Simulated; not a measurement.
# C monolayer: energy less the reference against strain, fitted and tested on a withheld row

System: C monolayer, 2 C in the cell. From the study “C monolayer under biaxial strain in the plane of the sheet”.

Method: DFT PBEsol, scalar-relativistic, plane waves, PAW; PAW set soft_1. Settings shared by all rows: cutoff 420 eV. The starting cell was built on a prototype and not taken from a measurement. The PAW files were made for PBE; the program adapts parts of them to the functional of the run, but their partial waves stay those of PBE, an approximation that was not tested in this session. Only the zone centre was solved, so an instability at another wavevector cannot show here.

Energies are extrapolated to zero smearing, and E0 is that at rest; the cell is clamped and the atoms are relaxed; all runs use 24×24×1 k points and Methfessel-Paxton smearing of 0.2 eV.

The table, with one value held back:

```tsv
strain (%)	energy less the reference (meV/atom)
-3	67.3
-2	29.2
-1	7.1
0	0.0
1	6.7
2	26.3
3	57.8
4	?
5	152.6
```

What energy less the reference should the row at strain = 4 % hold? Fit a suitable law to the other rows.

**Law.** Counted from rest, the energy starts with the square of the strain, and a cubic term holds the first anharmonic part. In symbols, E = c2 x² + c3 x³, x in %, with energy less the reference in meV/atom.

**Fit.** Least squares on 7 rows gives c2 = 6.9562 and c3 = -0.17099.

```tsv
strain (%)	computed	fit	computed − fit
-3	67.3	67.22	0.08
-2	29.2	29.19	0.01
-1	7.1	7.13	-0.03
1	6.7	6.79	-0.09
2	26.3	26.46	-0.16
3	57.8	57.99	-0.19
5	152.6	152.53	0.07
```

The cubic term is negative, so stretching costs less than compression of the same size.

**Prediction.** At strain = 4 % the law predicts 100.36 meV/atom. The computed value is 100.1 meV/atom, 0.26 below the prediction. The row lies between fitted rows, so this is an interpolation. The miss is 2.4 times the rms residual of the fit, 0.11.

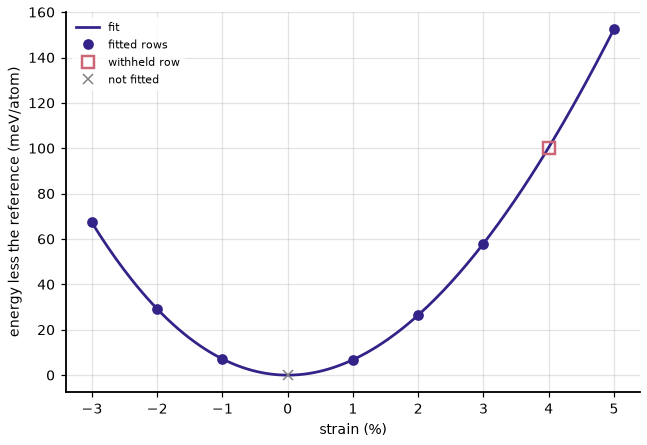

The rows, the fitted law and the withheld row.

Wall times in the study that this comes from, which may hold more runs than are used here (PBEsol, C, 2 atoms, cutoff 420 eV), all on 4 threads of Arm Neoverse V1, shared host:

| run | k-mesh | runs | wall time |
| --- | --- | --- | --- |
| cell relaxation | 21×21×1 | 1 | 5.5 s |
| cell relaxation | 24×24×1 | 1 | 5.1 s |
| DFPT phonons | 24×24×1 | 9 | 12 to 15 s each |
| SCF | 24×24×1 | 8 | 1.9 to 2.7 s each |

[Logs are printed without paths, hosts, clocks, repeated set-up lines and the standing remarks that a program may print on its own settings, such as how far it seeks lower states.]

[Hosts, paths, dates, database ids (printed as entryN), source tags and the programs' standing remarks are cut or masked in the printed files.]
